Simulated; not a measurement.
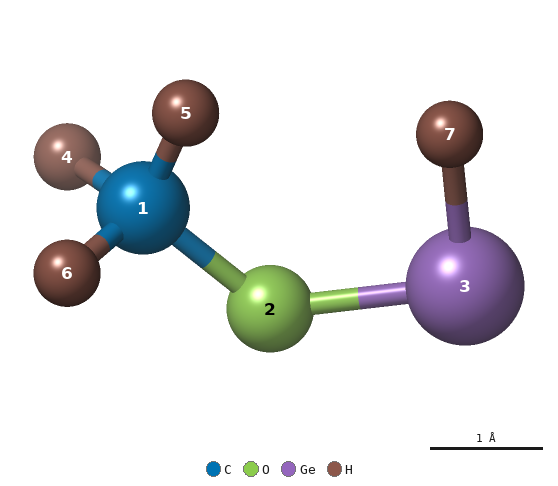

The picture comes from a calculation with the program.

The atoms are numbered. Geometry: moved along internal coordinates away from the minimum.

What are the angles O2–C1–H4, O2–C1–H5, O2–C1–H6, H4–C1–H5, H4–C1–H6, H5–C1–H6, C1–O2–Ge3, O2–Ge3–H7?

| angle | degrees |
| --- | --- |
| O2–C1–H4 | 109.5 |
| O2–C1–H5 | 111.7 |
| O2–C1–H6 | 109.4 |
| H4–C1–H5 | 109.0 |
| H4–C1–H6 | 108.1 |
| H5–C1–H6 | 109.0 |
| C1–O2–Ge3 | 127.8 |
| O2–Ge3–H7 | 95.3 |

The PBE-D4/def2-TZVPP run behind this (7 atoms in its input) needed 0.9 s (wall time) on 4 threads (processor not recorded). The program was a development build.
